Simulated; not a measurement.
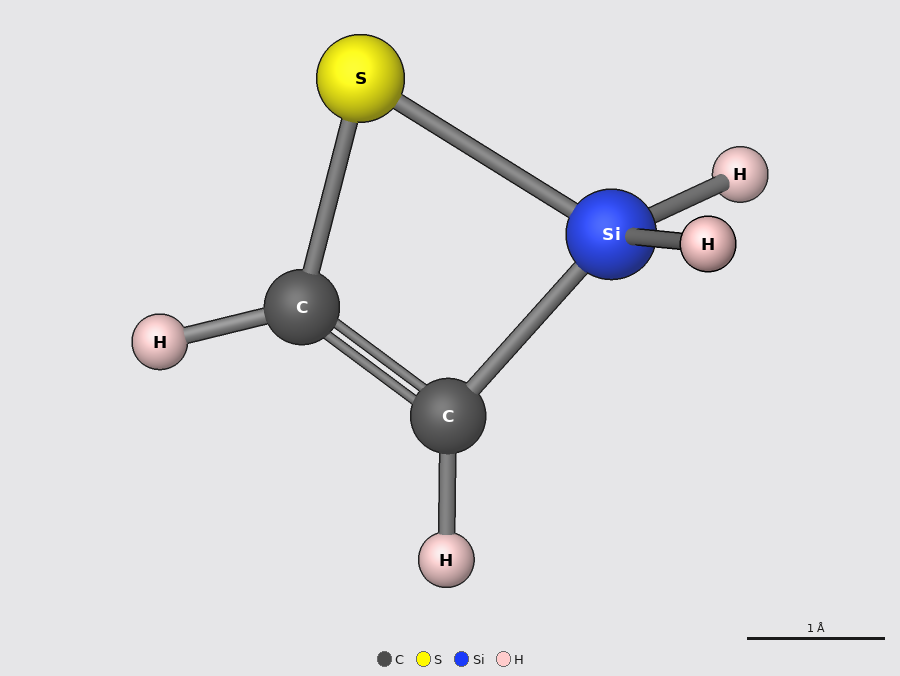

The picture shows the input geometry.

Input file:

```yaml
crystal:
  periodic: [false, false, false]
  atoms:
    - {symbol: C, position_ang: [-0.565101, 0.720053, -0.116594]}
    - {symbol: C, position_ang: [0.552629, 0.968485, 0.583310]}
    - {symbol: S, position_ang: [1.588374, -0.473404, 0.740356]}
    - {symbol: Si, position_ang: [-0.160049, -1.051228, -0.410091]}
    - {symbol: H, position_ang: [-1.341378, 1.438312, -0.340899]}
    - {symbol: H, position_ang: [0.873051, 1.903059, 1.037766]}
    - {symbol: H, position_ang: [-1.001430, -2.081981, 0.248136]}
    - {symbol: H, position_ang: [0.146005, -1.480497, -1.797784]}
basis:
  gaussian: {orbitals: "6-31G*"}
hamiltonian: {xc: {name: BLYP}}
md: {timestep: 1 fs, n_steps: 50, ensemble: nvt_langevin, temperature: 1500, initial_velocities: maxwell_boltzmann, friction: 0.01, seed: 508}
```

Command:

```sh
dft run in.yaml --threads 2 --pin off --events-out ev --progress --plain --max-ram 4352MiB
```

What the program printed (its end):

```
mean field -20848.34245011 eV, -766.1624535276 hartree, gradient 8.6e-6 eV, S^2 0.000000; 0 other end points of the search recorded, 0 dependent functions left out
the calculation of the forces begins
reference -20848.34275690 eV, -766.1624648017 hartree; 23, 23 occupied and 53, 53 virtual orbitals, 918 factors
918 factors; their error is unknown
mean field -20848.34245011 eV, -766.1624535276 hartree, gradient 1.9e-5 eV, S^2 0.000000; 1 other end points of the search recorded, 0 dependent functions left out
the calculation of the forces begins
reference -20848.34275690 eV, -766.1624648017 hartree; 23, 23 occupied and 53, 53 virtual orbitals, 918 factors
md step    50: t =    50.00 fs  T =  1734.3 K  F+E_penalty+E_count = -20848.34245011 eV  E_kin = 1.793355 eV  (31 SCF iters)
Total energy: -20848.34275690 eV, -766.1624648017 hartree
Atom 0 at    -0.553136     0.170056    -0.539630 Å, force    -1.840227     3.728938    -0.435625 eV/Å
Atom 1 at     0.413718     0.871520     0.193613 Å, force     0.610587    -0.587555    -0.273774 eV/Å
Atom 2 at     1.720947    -0.358593     0.803232 Å, force    -1.536197     0.018557    -0.399188 eV/Å
Atom 3 at    -0.097288    -1.469898    -0.161201 Å, force     1.388084    -1.822079     2.134460 eV/Å
Atom 4 at    -1.562494     0.475516    -1.058967 Å, force     1.977800     0.243589     1.035031 eV/Å
Atom 5 at     0.730300     1.931361     0.499831 Å, force    -1.159182    -1.089385    -0.812843 eV/Å
Atom 6 at    -1.008570    -2.138861     0.932065 Å, force     0.713075     0.162354    -0.943813 eV/Å
Atom 7 at     0.461954    -2.306318    -1.228872 Å, force    -0.153941    -0.654420    -0.304247 eV/Å
Dipole moment:    -0.401365    -0.022550    -0.201343 e Å
```

Self-consistency was reached.

Run time: the calculation behind this (8 atoms in its input) took 54 s on 2 threads of Arm Neoverse V2. The host was shared with other jobs. The program was a development build.
